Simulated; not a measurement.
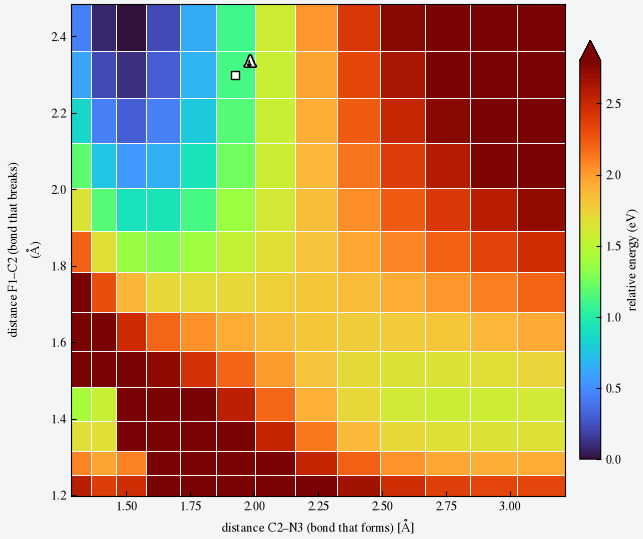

The reacting system CH₅FN (fragments CH₃F + H₂N where the first distance is long, F + CH₅N where the second is long), charge −1. Coordinates scanned: (1) distance C2–N3 (bond that forms); (2) distance F1–C2 (bond that breaks). Relaxed at each point: all other coordinates. The scan uses a 13 × 13 grid. Points are written as (first, second). All energies are given in eV relative to the lowest grid point. Energies and slopes of some neighbouring points disagree (a jump in structure or state, or too coarse a mesh). The reference is spin-restricted, so regions where a bond is pulled apart into radicals lie too high. The calculation used RKS PBE0-D4/def2-SVPD.

Drawn: one coloured cell a grid point, one colour for all values above the top of the scale, the point A.

Q: Which way does the force act at A, and how strong is it?

A: A, at (1.926 Å, 2.300 Å), is not a stationary point. The computed force is 3 eV for each Å towards smaller values of the first coordinate and 0.25 eV for each Å towards larger values of the second coordinate.

The run behind this (8 atoms in its input) took 11 min on one thread of AMD EPYC 9R45 (Zen 5). Command: `dft run input.yaml --threads 1 --pin off --max-ram 2560MiB --backend cpu --events-out ev --progress --plain --runs-dir out`. The host was shared, so the time is rough. The program was a development build.
